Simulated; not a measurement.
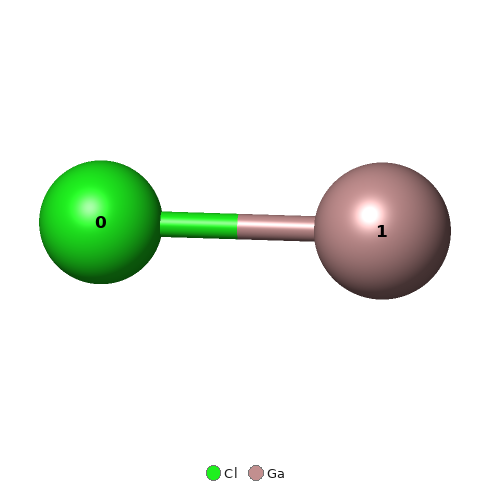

The structure as it stands in the input. Atoms are numbered from 0, in the order of the input.

Input file:

```yaml
crystal:
  periodic: [false, false, false]
  atoms:
    - {symbol: Cl, position_ang: [-0.000000, 0.000000, -0.023509]}
    - {symbol: Ga, position_ang: [0.000000, -0.000000, 2.192109]}
basis:
  gaussian: {orbitals: "6-31G*"}
hamiltonian: {xc: {name: BLYP}}
md: {timestep: 0.5 fs, n_steps: 20, ensemble: nvt_langevin, temperature: 1500, initial_velocities: maxwell_boltzmann, friction: 0.01, seed: 643}
```

Command:

```sh
dft run in.yaml --threads 2 --pin off --events-out ev --progress --plain --max-ram 32768MiB --backend cpu
```

What the program printed (its end):

```
mean field -64896.65706613 eV, -2384.9081586461 hartree, gradient 1.8e-5 eV, S^2 0.000000; 1 other end points of the search recorded, 0 dependent functions left out
the calculation of the forces begins
reference -64896.65731885 eV, -2384.9081679334 hartree; 24, 24 occupied and 30, 30 virtual orbitals, 615 factors
md step    20: t =    10.00 fs  T =   682.3 K  F+E_penalty+E_count = -64896.65706613 eV  E_kin = 0.176379 eV  (26 SCF iters)
Total energy: -64896.65731885 eV, -2384.9081679334 hartree
Atom 0 at    -0.027955    -0.071388     0.008908 Å, force    -0.010050    -0.048846    -1.055678 eV/Å
Atom 1 at    -0.007142     0.029765     2.195091 Å, force     0.010050     0.048846     1.055678 eV/Å
Dipole moment:     0.003915     0.019027     0.411213 e Å
```

The run converged.

Cost: the run behind this (2 atoms in its input) needed 14 s of wall time on 2 threads of AMD EPYC 7R13. The host was shared with other jobs. The program was a development build.
